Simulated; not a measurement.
# YP (CsCl type): from the first guess to the electronic structure

What volume does YP (CsCl type) take, and is it a metal or an insulator at this level? The pressure is brought towards zero step by step, and the electronic structure follows. The cell was built by placing the elements on the sites of a structure type; the runs don't test whether it is the stable form.

Method: DFT PBE, scalar-relativistic, plane waves, PAW.

## (1) The system as given

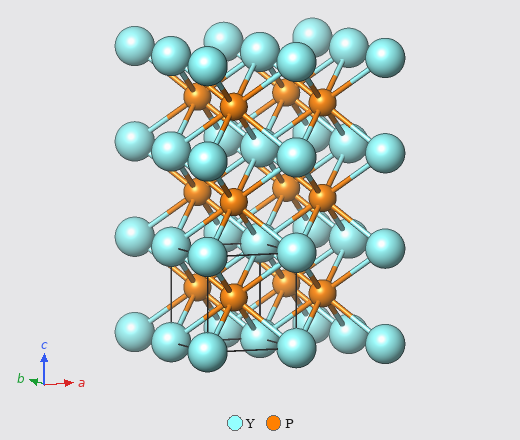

Start, viewed slightly off an axis; yttrium teal, phosphorus orange. 2×2×3 cells are drawn. Atoms on the faces are drawn again on the opposite ones.

As a file:

```
Y P
1.0
     3.40482    0.00000    0.00000
     0.00000    3.40482    0.00000
     0.00000    0.00000    3.40482
Y P
1 1
Cartesian
  0.0000 0.0000 0.0000
  1.7024 1.7024 1.7024
```

## (2) The first run

The input, input.yaml:

```yaml
crystal:
  lattice:
    - [3.4048192895, 0.0, 0.0]
    - [0.0, 3.4048192895, 0.0]
    - [0.0, 0.0, 3.4048192895]
  atoms:
    - { symbol: "Y", position: [0.0, 0.0, 0.0] }
    - { symbol: P, position: [0.5, 0.5, 0.5] }
basis:
  ecutwfc: 420
  ecutrho_ratio: 4
kpoints:
  mp_grid: { grid: [10, 10, 10] }
hamiltonian:
  xc: pbe
scf:
  occupations: { method: gaussian, width: 0.05 }
output:
  forces: true
  stress: true
  eigenvalues: true
```

The run is started by

```
dft run input.yaml --threads 2 --pin off --max-ram 2662MiB --backend cpu --events-out ev --progress --plain --runs-dir out
```

Log:

```text
Warning: RAYON_NUM_THREADS=2 ignored (pool sized by the plan → 2); use --threads N
Engine: dft, aarch64-unknown-linux-gnu
Pseudopotentials: kind: paw
Pseudopotential: Y, paw, valence charge 11, recommended cutoff 420 eV (normal), Y.paw
Pseudopotential: P, paw, valence charge 5, recommended cutoff 420 eV (normal), P.paw
Functional definition: PBE
  parameter kappa = 0.804
  parameter beta = 0.06672455060314922
  exchange = pbe_x(kappa = kappa, mu = beta*pi^2/3)
  correlation = pbe_c(beta = beta)
Crystal: 2 atoms, lattice volume = 39.471 Å³
Basis set: ecut = 420 eV, 751 PW (Γ), exchange–correlation on 48×48×48 points (8 copies of the dense FFT grid, shifted against one another)
Bands: 12, of which v1, the nominal top of the filled ones, is band 8 counted from 1 (7 counted from 0)
Symmetry: 48 space group operations
Space group: Pm-3m (ITA 221), of the structure as read, at distance tolerance 3.4e-5 Å
k-points: 56 of 1000
Non-local potential: Y, projectors of the file, l = 0: 3, l = 1: 2, l = 2: 2, l = 3: 1
Non-local potential: P, projectors of the file, l = 0: 2, l = 1: 2, l = 2: 2
PAW form: soft (Blöchl's): semilocal exchange-correlation on the pseudo side does not see the compensation charge
PAW one-centre angular grid: Y, 590 points (default); XC on 64 Gauss nodes
PAW one-centre angular grid: P, 110 points (default); XC on 64 Gauss nodes
Initial density: superposition of atomic densities (neutral atoms: chi_scale 0, normalization atom), corrected by the library's trained network
Initial wavefunctions: pseudopotential atomic-orbital guess
Functional: x = pbe(κ = 0.804, μ = 0.2195149727645171), c = pbe(β = 0.06672455060314922)
SCF iter   1: F=—  HF=-4606.517418 eV  |F-HF|=—  |Δ(HF+E_count)|=         —  Δρ=4.83e-3  dr2=1.55e-2  ethr=1.77e-3  ⟨swp⟩=6.2  Hψ=4061  notcnv=0
preconditioner: auto → none  [metal: Δε(μ)=0.019 eV  Ē_g=7.365 eV  σ=0.050 eV  W_gap=0.20  n_scr=6 (ndim 8)  ℏωp=16.7 eV  f_vac=0.000  D(μ)=1.77/eV (n_scr^D=18)  sad-step TF]
SCF iter   2: F=—  HF=-4606.516251 eV  |F-HF|=—  |Δ(HF+E_count)|=   1.17e-3  Δρ=3.23e-3  dr2=7.62e-3  ethr=9.72e-5  ⟨swp⟩=1.3  Hψ=1165  notcnv=0
SCF iter   3: F=—  HF=-4606.515251 eV  |F-HF|=—  |Δ(HF+E_count)|=   1.00e-3  Δρ=4.87e-4  dr2=1.64e-4  ethr=4.76e-5  ⟨swp⟩=2.1  Hψ=839  notcnv=0
SCF iter   4: F=—  HF=-4606.515241 eV  |F-HF|=—  |Δ(HF+E_count)|=   1.07e-5  Δρ=2.04e-4  dr2=3.10e-5  ethr=1.03e-6  ⟨swp⟩=3.0  Hψ=1131  notcnv=0
SCF iter   5: F=—  HF=-4606.515227 eV  |F-HF|=—  |Δ(HF+E_count)|=   1.40e-5  Δρ=6.49e-5  dr2=3.43e-6  ethr=1.94e-7  ⟨swp⟩=2.3  Hψ=803  notcnv=0
SCF iter   6: F=—  HF=-4606.515226 eV  |F-HF|=—  |Δ(HF+E_count)|=   6.98e-7  Δρ=1.44e-5  dr2=1.44e-7  ethr=2.14e-8  ⟨swp⟩=2.1  Hψ=799  notcnv=0
SCF iter   7: F=-4606.515226 eV  HF=-4606.515226 eV  |F-HF|=1.04e-9  |Δ(HF+E_count)|=   2.65e-8  Δρ=1.40e-6  dr2=1.42e-9  ethr=6.25e-10  ⟨swp⟩=5.4  Hψ=3021  notcnv=0
SCF 1 converged in 7 iterations: F = -4606.515226 eV  dr2 = 1.42e-9
SCF converged after 7 iterations
Free energy (F): -4606.515226 eV
Harris-Foulkes:  -4606.515226 eV  (|F-HF|=1.04e-9)
Internal energy: -4606.513298 eV  (E = F + TS)
E sigma→0 (E₀):  -4606.514262 eV
Entropy (-TS):   -0.001928 eV (-0.964 meV/atom)
Fermi energy:    11.973334 eV
--- Per-component energies (eV) ---
  E_band       = -63.349550
  E_kinetic    = 379.252535
  E_local      = -547.624113  (includes V_loc(G=0)·N_el)
  E_nonlocal   = 83.921287
  E_hartree    = 172.610135
  E_xc         = -237.402831
  E_vxc        = -263.316278  (∫ρ·V_xc dr)
  E_paw        = -3394.773005  (= ΣΔE_a)
  E_vpaw       = -60.802912  (= ΣTr[D̂ρ^β])
  E_aug_tail   = 0.000005  (compensation charges beyond the density's cutoff)
  E_ewald      = -1062.497309
  E_smearing   = -0.001928  (= −TS)
  E_closure    = -0.000000  (closes the sum)
  Σ components = -4606.515226   (vs F -4606.515226, Δ=0.00e0)
--- Forces (eV/Å), atoms counted from 1 ---
  atom   1  Y     -0.00000000     0.00000000     0.00000000
  atom   2  P      0.00000000     0.00000000     0.00000000
  max |Σ_I F_I| component: 7.56e-31 eV/Å
--- Stress (GPa, compression-positive) ---
        5.769271       0.000000       0.000000
        0.000000       5.769271       0.000000
        0.000000       0.000000       5.769271
  P = ⅓ Tr σ = 5.7693 GPa (57.693 kbar)
--- Band table (eV; the first three rows and the last of 56) ---
  k-point 0: bands = ["-30.6129", "-10.4230", "-10.4230", "-10.4230", "0.5167", "11.0049", "11.0049", "12.2474", "12.2474", "12.2474", "16.2117", "16.2117"]
  k-point 1: bands = ["-30.6087", "-10.4815", "-10.4177", "-10.4177", "0.6480", "10.4275", "11.0922", "12.0976", "12.0976", "12.5484", "16.2639", "16.3832"]
  k-point 2: bands = ["-30.5976", "-10.6308", "-10.4038", "-10.4038", "1.0163", "9.2065", "11.3413", "11.7432", "11.7432", "13.3924", "16.4068", "16.8445"]
  k-point 55: bands = ["-30.4851", "-10.7924", "-10.7924", "-10.7924", "3.9235", "7.4447", "7.4447", "7.4447", "16.3838", "16.3838", "16.3838", "18.4496"]
```

Wall time 0.85 s (2 threads of Arm Neoverse V2, shared host); peak memory 0.3 GiB.

Result: volume 19.736 Å³/atom, pressure 5.77 GPa, a metal on this mesh.

## (3) Stepping to 20.495 Å³/atom

Changes to input.yaml since step 2:

```diff
@@ -2,5 +2,5 @@
   lattice:
-    - [3.4048192895, 0.0, 0.0]
-    - [0.0, 3.4048192895, 0.0]
-    - [0.0, 0.0, 3.4048192895]
+    - [3.4479231388, 0.0, 0.0]
+    - [0.0, 3.4479231388, 0.0]
+    - [0.0, 0.0, 3.4479231388]
   atoms:
```

The run is started by

```
dft run input.yaml --threads 2 --pin off --max-ram 2662MiB --backend cpu --events-out ev --progress --plain --runs-dir out
```

Log:

```text
Warning: RAYON_NUM_THREADS=2 ignored (pool sized by the plan → 2); use --threads N
[... 9 set-up lines as earlier in the session ...]
Crystal: 2 atoms, lattice volume = 40.990 Å³
Basis set: ecut = 420 eV, 799 PW (Γ), exchange–correlation on 48×48×48 points (8 copies of the dense FFT grid, shifted against one another)
Bands: 12, of which v1, the nominal top of the filled ones, is band 8 counted from 1 (7 counted from 0)
[... 2 set-up lines as earlier in the session ...]
k-points: 56 of 1000
[... 8 set-up lines as earlier in the session ...]
SCF iter   1: F=—  HF=-4606.553300 eV  |F-HF|=—  |Δ(HF+E_count)|=         —  Δρ=4.45e-3  dr2=1.41e-2  ethr=1.77e-3  ⟨swp⟩=6.1  Hψ=4007  notcnv=0
preconditioner: auto → none  [insulator: Δε(μ)=0.061 eV  Ē_g=7.174 eV  σ=0.050 eV  W_gap=0.50  n_scr=6 (ndim 8)  ℏωp=16.4 eV  f_vac=0.000  D(μ)=1.93/eV (n_scr^D=18)  ε∞_Penn≈6.2]
SCF iter   2: F=—  HF=-4606.551079 eV  |F-HF|=—  |Δ(HF+E_count)|=   2.22e-3  Δρ=1.72e-3  dr2=1.34e-3  ethr=8.84e-5  ⟨swp⟩=1.6  Hψ=1210  notcnv=0
SCF iter   3: F=—  HF=-4606.551220 eV  |F-HF|=—  |Δ(HF+E_count)|=   1.41e-4  Δρ=3.46e-4  dr2=3.46e-5  ethr=8.35e-6  ⟨swp⟩=2.1  Hψ=801  notcnv=0
SCF iter   4: F=—  HF=-4606.551230 eV  |F-HF|=—  |Δ(HF+E_count)|=   1.01e-5  Δρ=3.38e-5  dr2=4.47e-7  ethr=2.16e-7  ⟨swp⟩=2.1  Hψ=882  notcnv=0
iter 5 did not close the SCF: its close was put off for the readings that it lacked (scf_convergence_deferred on its scf_iter line)
SCF iter   5: F=-4606.551230 eV  HF=-4606.551230 eV  |F-HF|=7.89e-10  |Δ(HF+E_count)|=   1.84e-7  Δρ=7.77e-6  dr2=1.93e-8  ethr=2.80e-9  ⟨swp⟩=2.8  Hψ=1128  notcnv=0
SCF iter   6: F=-4606.551230 eV  HF=-4606.551230 eV  |F-HF|=1.08e-10  |Δ(HF+E_count)|=   8.30e-9  Δρ=4.99e-7  dr2=1.65e-10  ethr=1.21e-10  ⟨swp⟩=3.2  Hψ=3097  notcnv=0
SCF 1 converged in 6 iterations: F = -4606.551230 eV  dr2 = 1.65e-10
SCF converged after 6 iterations
Free energy (F): -4606.551230 eV
Harris-Foulkes:  -4606.551230 eV  (|F-HF|=1.08e-10)
Internal energy: -4606.548844 eV  (E = F + TS)
E sigma→0 (E₀):  -4606.550037 eV
Entropy (-TS):   -0.002386 eV (-1.193 meV/atom)
Fermi energy:    11.441555 eV
--- Per-component energies (eV) ---
  E_band       = -72.091939
  E_kinetic    = 377.459584
  E_local      = -564.029371  (includes V_loc(G=0)·N_el)
  E_nonlocal   = 83.686851
  E_hartree    = 176.943501
  E_xc         = -236.720729
  E_vxc        = -262.400843  (∫ρ·V_xc dr)
  E_paw        = -3394.674076  (= ΣΔE_a)
  E_vpaw       = -60.695273  (= ΣTr[D̂ρ^β])
  E_aug_tail   = 0.000006  (compensation charges beyond the density's cutoff)
  E_ewald      = -1049.214610
  E_smearing   = -0.002386  (= −TS)
  E_closure    = 0.000000  (closes the sum)
  Σ components = -4606.551230   (vs F -4606.551230, Δ=0.00e0)
--- Forces (eV/Å), atoms counted from 1 ---
  atom   1  Y     -0.00000000     0.00000000    -0.00000000
  atom   2  P      0.00000000     0.00000000     0.00000000
  max |Σ_I F_I| component: 2.96e-31 eV/Å
--- Stress (GPa, compression-positive) ---
        1.946356       0.000000       0.000000
        0.000000       1.946356       0.000000
        0.000000       0.000000       1.946356
  P = ⅓ Tr σ = 1.9464 GPa (19.464 kbar)
--- Band table (eV; the first three rows and the last of 56) ---
  k-point 0: bands = ["-31.2624", "-11.0797", "-11.0797", "-11.0797", "0.1665", "10.5767", "10.5767", "11.6759", "11.6759", "11.6759", "15.5451", "15.5451"]
  k-point 1: bands = ["-31.2588", "-11.1303", "-11.0751", "-11.0751", "0.2893", "9.9663", "10.6600", "11.5373", "11.5373", "11.9943", "15.5937", "15.7082"]
  k-point 2: bands = ["-31.2495", "-11.2600", "-11.0631", "-11.0631", "0.6342", "8.7409", "10.8972", "11.2080", "11.2080", "12.8180", "15.7267", "16.1488"]
  k-point 55: bands = ["-31.1541", "-11.4071", "-11.4071", "-11.4071", "3.3936", "7.1000", "7.1000", "7.1000", "15.6925", "15.6925", "15.6925", "17.6448"]
```

It took 0.85 s on 2 threads of Arm Neoverse V2, shared host; peak memory 0.3 GiB.

Result: volume 20.495 Å³/atom, pressure 1.95 GPa, no gap.

## (4) Next volume: 20.951 Å³/atom

Changes to input.yaml since step 3:

```diff
@@ -2,5 +2,5 @@
   lattice:
-    - [3.4479231388, 0.0, 0.0]
-    - [0.0, 3.4479231388, 0.0]
-    - [0.0, 0.0, 3.4479231388]
+    - [3.4732967967, 0.0, 0.0]
+    - [0.0, 3.4732967967, 0.0]
+    - [0.0, 0.0, 3.4732967967]
   atoms:
```

The run is started by

```
dft run input.yaml --threads 2 --pin off --max-ram 2662MiB --backend cpu --events-out ev --progress --plain --runs-dir out
```

Log:

```text
Warning: RAYON_NUM_THREADS=2 ignored (pool sized by the plan → 2); use --threads N
[... 9 set-up lines as earlier in the session ...]
Crystal: 2 atoms, lattice volume = 41.901 Å³
Basis set: ecut = 420 eV, 799 PW (Γ), exchange–correlation on 48×48×48 points (8 copies of the dense FFT grid, shifted against one another)
Bands: 12, of which v1, the nominal top of the filled ones, is band 8 counted from 1 (7 counted from 0)
[... 1 set-up line as earlier in the session ...]
Space group: Pm-3m (ITA 221), of the structure as read, at distance tolerance 3.5e-5 Å
k-points: 56 of 1000
[... 8 set-up lines as earlier in the session ...]
SCF iter   1: F=—  HF=-4606.558496 eV  |F-HF|=—  |Δ(HF+E_count)|=         —  Δρ=4.33e-3  dr2=1.41e-2  ethr=1.77e-3  ⟨swp⟩=6.2  Hψ=4039  notcnv=0
preconditioner: auto → none  [metal: Δε(μ)=0.058 eV  Ē_g=7.071 eV  σ=0.050 eV  W_gap=0.45  n_scr=6 (ndim 8)  ℏωp=16.2 eV  f_vac=0.000  D(μ)=1.95/eV (n_scr^D=18)  sad-step TF]
SCF iter   2: F=—  HF=-4606.557351 eV  |F-HF|=—  |Δ(HF+E_count)|=   1.14e-3  Δρ=2.85e-3  dr2=6.59e-3  ethr=8.78e-5  ⟨swp⟩=1.4  Hψ=1191  notcnv=0
SCF iter   3: F=—  HF=-4606.556604 eV  |F-HF|=—  |Δ(HF+E_count)|=   7.47e-4  Δρ=4.92e-4  dr2=2.16e-4  ethr=4.12e-5  ⟨swp⟩=2.0  Hψ=817  notcnv=0
SCF iter   4: F=—  HF=-4606.556572 eV  |F-HF|=—  |Δ(HF+E_count)|=   3.19e-5  Δρ=1.72e-4  dr2=1.86e-5  ethr=1.35e-6  ⟨swp⟩=3.0  Hψ=1136  notcnv=0
SCF iter   5: F=—  HF=-4606.556557 eV  |F-HF|=—  |Δ(HF+E_count)|=   1.50e-5  Δρ=5.73e-5  dr2=2.72e-6  ethr=1.16e-7  ⟨swp⟩=2.1  Hψ=866  notcnv=0
SCF iter   6: F=—  HF=-4606.556556 eV  |F-HF|=—  |Δ(HF+E_count)|=   4.53e-7  Δρ=1.34e-5  dr2=1.31e-7  ethr=1.70e-8  ⟨swp⟩=2.1  Hψ=802  notcnv=0
SCF iter   7: F=-4606.556556 eV  HF=-4606.556556 eV  |F-HF|=1.85e-9  |Δ(HF+E_count)|=   2.44e-8  Δρ=1.94e-6  dr2=2.60e-9  ethr=6.25e-10  ⟨swp⟩=5.3  Hψ=2926  notcnv=0
SCF 1 converged in 7 iterations: F = -4606.556556 eV  dr2 = 2.60e-9
SCF converged after 7 iterations
Free energy (F): -4606.556556 eV
Harris-Foulkes:  -4606.556556 eV  (|F-HF|=1.85e-9)
Internal energy: -4606.553975 eV  (E = F + TS)
E sigma→0 (E₀):  -4606.555266 eV
Entropy (-TS):   -0.002581 eV (-1.291 meV/atom)
Fermi energy:    11.139683 eV
--- Per-component energies (eV) ---
  E_band       = -77.078890
  E_kinetic    = 376.457945
  E_local      = -573.558011  (includes V_loc(G=0)·N_el)
  E_nonlocal   = 83.558821
  E_hartree    = 179.490039
  E_xc         = -236.333104
  E_vxc        = -261.880620  (∫ρ·V_xc dr)
  E_paw        = -3394.619943  (= ΣΔE_a)
  E_vpaw       = -60.636465  (= ΣTr[D̂ρ^β])
  E_aug_tail   = 0.000006  (compensation charges beyond the density's cutoff)
  E_ewald      = -1041.549728
  E_smearing   = -0.002581  (= −TS)
  E_closure    = -0.000000  (closes the sum)
  Σ components = -4606.556556   (vs F -4606.556556, Δ=0.00e0)
--- Forces (eV/Å), atoms counted from 1 ---
  atom   1  Y     -0.00000000     0.00000000    -0.00000000
  atom   2  P      0.00000000     0.00000000    -0.00000000
  max |Σ_I F_I| component: 1.02e-30 eV/Å
--- Stress (GPa, compression-positive) ---
       -0.037974       0.000000       0.000000
        0.000000      -0.037974       0.000000
        0.000000       0.000000      -0.037974
  P = ⅓ Tr σ = -0.0380 GPa (-0.380 kbar)
--- Band table (eV; the first three rows and the last of 56) ---
  k-point 0: bands = ["-31.6347", "-11.4554", "-11.4554", "-11.4554", "-0.0311", "10.3315", "10.3315", "11.3529", "11.3529", "11.3529", "15.1644", "15.1644"]
  k-point 1: bands = ["-31.6315", "-11.5019", "-11.4512", "-11.4512", "0.0870", "9.7028", "10.4125", "11.2203", "11.2203", "11.6801", "15.2110", "15.3228"]
  k-point 2: bands = ["-31.6230", "-11.6212", "-11.4401", "-11.4401", "0.4190", "8.4769", "10.6428", "10.9046", "10.9046", "12.4905", "15.3384", "15.7518"]
  k-point 55: bands = ["-31.5365", "-11.7603", "-11.7603", "-11.7603", "3.0931", "6.9039", "6.9039", "6.9039", "15.3022", "15.3022", "15.3022", "17.1869"]
```

Wall time 0.87 s (2 threads of Arm Neoverse V2, shared host); peak memory 0.3 GiB.

Result: volume 20.951 Å³/atom, pressure -0.04 GPa, a metal on this mesh.

## (5) The volume search in one table

```csv
step,level,mesh,relaxed,volume (Å³/atom),pressure (GPa)
2,PBE,10×10×10,nothing,19.736,5.77
3,PBE,10×10×10,nothing,20.495,1.95
4,PBE,10×10×10,nothing,20.951,-0.04
```

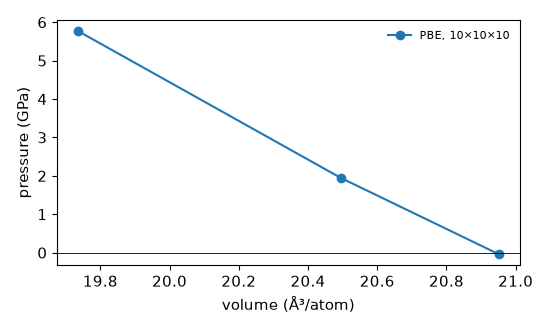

Pressure against volume, run by run.

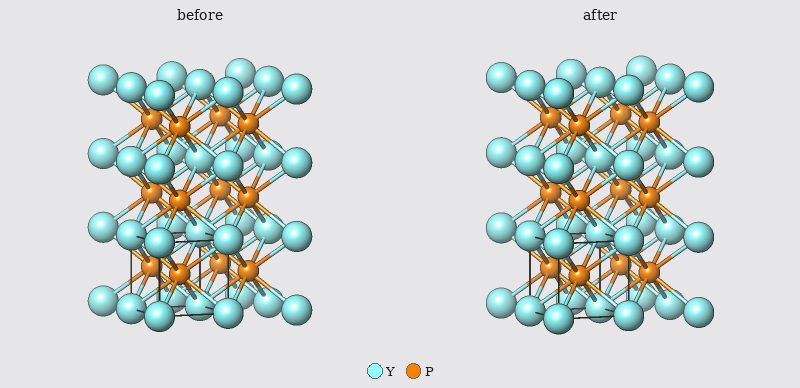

Before and after, drawn at the same scale.

The cell before and after:

| cell as typed | before | after | change |
| --- | --- | --- | --- |
| a (Å) | 3.405 | 3.473 | +2.0 % |
| b (Å) | 3.405 | 3.473 | +2.0 % |
| c (Å) | 3.405 | 3.473 | +2.0 % |
| volume (Å³/atom) | 19.736 | 20.951 | +6.2 % |
| shortest distance (Å) | 2.949 | 3.008 | +2.0 % |
| space group | Pm-3m | Pm-3m | same |

(Continued in part 2 of 2.)
